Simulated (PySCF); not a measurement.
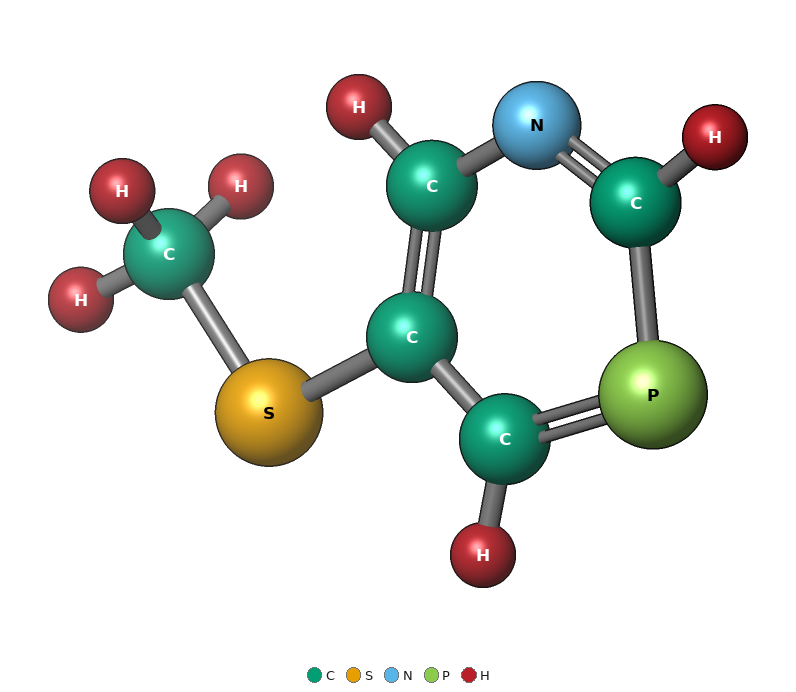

The computed structure is the end point of a GFN2-xTB optimisation. No frequency run is at hand to confirm it as a minimum. Properties computed with PBE0/def2-SVPD, gas phase (PySCF 2.14.0). Excitations: vertical, linear response.

Computed properties:

The species is C₅H₆NPS (`CSc1cncpc1`).
- dipole moment: 2.16 D
- HOMO energy (Kohn–Sham orbital): −6.62 eV
- LUMO energy (Kohn–Sham orbital): −1.89 eV
- HOMO–LUMO gap: 4.72 eV
- mean static polarisability: 113.2 bohr³
- lowest vertical singlet excitation: 3.67 eV
- its oscillator strength: 0.005
- brightest of the 6 lowest singlets: 4.64 eV
- its oscillator strength: 0.17

The geometry is semi-empirical. Around P such bond lengths and angles can be off by a tenth of an ångström or more and by several degrees, and values that hang on the shape move with them.

Cost: the TDDFT PBE0/def2-SVPD run behind this (14 atoms in its input) took 63 s of wall time on one thread of Arm Neoverse N1, with a peak memory of 0.86 GiB. The host was shared, so the time is rough.
